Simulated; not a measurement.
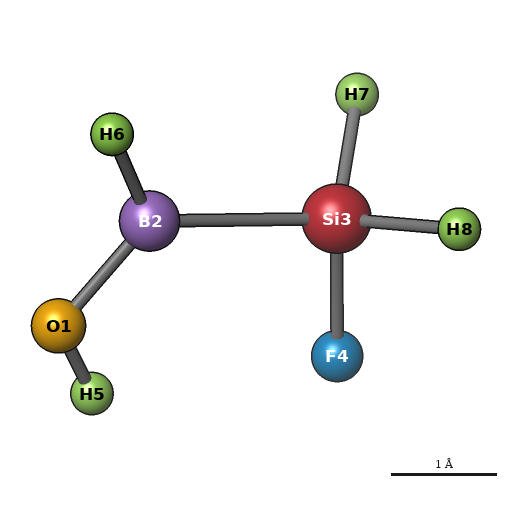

Computed geometry: PBE0-D4/def2-TZVP optimisation. No frequency run is at hand to confirm it as a minimum.

Describe the coordination of atom 2.

B2 has 3 neighbours (O1 at 1.35, Si3 at 2.03, H6 at 1.20 Å); the arrangement is trigonal planar.

Describe the coordination of atom 3.

Si3 has 4 neighbours (B2 at 2.03, F4 at 1.62, H7 at 1.49, H8 at 1.49 Å); the arrangement is tetrahedral.

What is the geometry at O1?

O1 has 2 neighbours (B2 at 1.35, H5 at 0.96 Å); the arrangement is bent.

What is the dihedral angle O1–B2–Si3–F4?

0° in size, that is syn (eclipsed).

Time and hardware: the PBE0-D4/def2-TZVP run behind this (8 atoms in its input) took 32 s of wall time on 2 threads of Arm Neoverse V1. The host was shared with other jobs. The program was a development build.
